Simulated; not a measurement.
The system is linear Cu chain, one Cu replaced by Te.

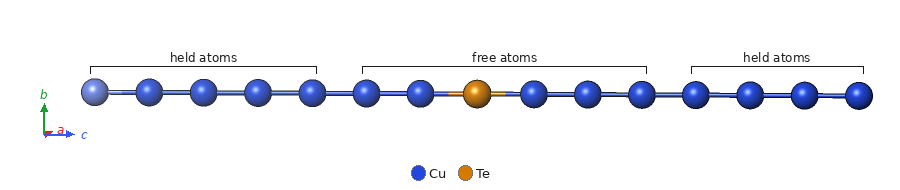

The structure (copper blue, tellurium orange). Some periodic images of atoms are drawn too.

The cell holds 13 atoms: 12 Cu and 1 Te. Its edges and angles: a = 7.500 Å, b = 7.500 Å, c = 28.901 Å, α = 90.0°, β = 90.0°, γ = 90.0°. Regions: held atoms, 7 atoms (7 Cu); free atoms, 6 atoms (5 Cu and 1 Te). Vacuum lies along a and b. The structure's axis is c.

```xyz
13
Lattice="7.5000 0.0000 0.0000 0.0000 7.5000 0.0000 0.0000 0.0000 28.9005" Properties=species:S:1:pos:R:3
Cu    3.7500    3.7500    0.0000
Cu    3.7500    3.7500    2.2148
Cu    3.7500    3.7500    4.4296
Cu    3.7500    3.7500    6.6444
Cu    3.7500    3.7500    8.8472
Cu    3.7500    3.7500   11.0418
Te    3.7500    3.7500   13.3531
Cu    3.7500    3.7500   15.6644
Cu    3.7500    3.7500   17.8591
Cu    3.7500    3.7500   20.0623
Cu    3.7500    3.7500   22.2561
Cu    3.7500    3.7500   24.4709
Cu    3.7500    3.7500   26.6857
```

Computed with an electronic-structure code: DFT LDA, plane waves, PAW; transmission of a junction in a chain. Settings: cutoff 420 eV, 1×1×5 k-mesh, Fermi-Dirac occupations, smearing width 0.05 eV, defect one Cu replaced by Te. The largest term of its error estimate for the conductance is 8 %. Spin-orbit coupling is left out.

Question: Give the transmission against energy at this level of theory.

Each channel passes at most one electron wave, so a value between whole numbers means that at least one channel is partly reflected. At the Fermi level the transmission is 0.639.

The transmission, one spin by energy, zero at the Fermi level:

```tsv
energy (eV)	transmission, one spin
-2.000	1.47
-1.930	1.88
-1.790	1.53
-1.615	1.26
-1.405	0.389
-1.230	1.31
-1.195	1.22
-0.985	1.14
-0.810	0.957
-0.600	0.896
-0.390	1.07
-0.250	1.11
-0.215	1.10
-0.005	0.640
0.205	0.571
0.415	0.511
0.590	0.474
0.800	0.446
1.010	0.430
1.185	0.422
1.395	0.416
1.605	0.409
1.815	0.398
```

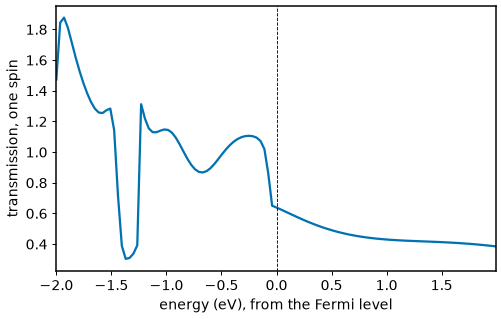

Transmission, one spin against energy.

Measured cost: 40 s on 4 threads of Intel Xeon 6975P-C (Granite Rapids), shared host (SCF, transmission and DOS, LDA, Cu12Te, 13 atoms, k-mesh 1×1×5, cutoff 420 eV).

[Logs are printed without paths, hosts, clocks, repeated set-up lines and the standing remarks that a program may print on its own settings, such as how far it seeks lower states.]

[Hosts, paths, dates, database ids (printed as entryN), source tags and the programs' standing remarks are cut or masked in the printed files.]
